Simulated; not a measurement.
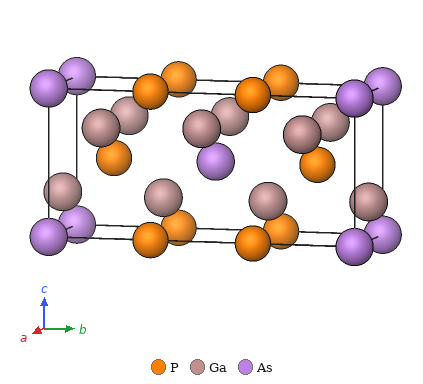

The figure gives a spheres-only picture of the atoms, viewed slightly off an axis. The frame is the conventional unit cell; atoms at its boundary are shown with their periodic copies.

Ga3AsP2, space group Imm2 (No. 44), a = 3.904 Å, b = 11.712 Å, c = 5.522 Å, α = 90.00°, β = 90.00°, γ = 90.00°. The initial geometry was a structure type filled with these elements by a generator (whether the compound takes this form wasn't checked). Earlier steps of the study, as a rule a relaxation of our own, may have changed the cell and positions, so they can lie some per cent off the listed ones. A calculation with the program used it as input.

This one geometry was computed with an electronic-structure code (DFT, plane waves, PAW) at five levels of theory: HSE06, PBE with spin-orbit coupling, PBE0, r2SCAN and PBE. It was relaxed beforehand with r2SCAN.

Which level gives the highest pressure at this volume, and what does that say about its equilibrium volume?

Answer. Highest: PBE with spin-orbit coupling (2.6 GPa) and PBE (2.6 GPa), which points to the largest equilibrium volume. Lowest, with the smallest volume: PBE0 (0.5 GPa) and r2SCAN (0.0 GPa). Levels within 0.5 GPa of each other can't be told apart.

How does the band gap change with the level of theory?

Answer. PBE with spin-orbit coupling: a gap of 1.27 eV, direct; PBE: a gap of 1.31 eV, direct; r2SCAN: a gap of 1.75 eV, indirect; HSE06: a gap of 2.15 eV, indirect; PBE0: a gap of 2.82 eV, indirect.

Collect the results in a table.

Answer.
| level | cutoff (eV) | k-mesh of the run's cell | gap (eV) | pressure (GPa) |
| --- | --- | --- | --- | --- |
| HSE06 | 420 | 4×4×4 | 2.15 | 0.7 |
| PBE with spin-orbit coupling | 420 | 8×8×8 | 1.27 | 2.6 |
| PBE0 | 420 | 4×4×4 | 2.82 | 0.5 |
| r2SCAN | 500 | 8×8×8 | 1.75 | 0.0 |
| PBE | 420 | 8×8×8 | 1.31 | 2.6 |

Gaps are taken on the k-mesh, the band path or extra points of each run.

Run times: 5 timed runs behind this (inputs of 6 atoms) took 12 s to 1.8 min of wall time each (median 58 s), on 4 threads of Intel Xeon Platinum 8488C (Sapphire Rapids). Among them: PBE band structure, 12 s; r2SCAN single point, 16 s; HSE06 single point, 99 s; PBE0 single point, 1.8 min. Launch command: `dft run input.yaml --threads 4 --pin off --max-ram 6451MiB --backend cpu --events-out ev --progress --plain --runs-dir out`. Each time covers all that its run computed. The hosts were shared with other jobs. The program was a development build.
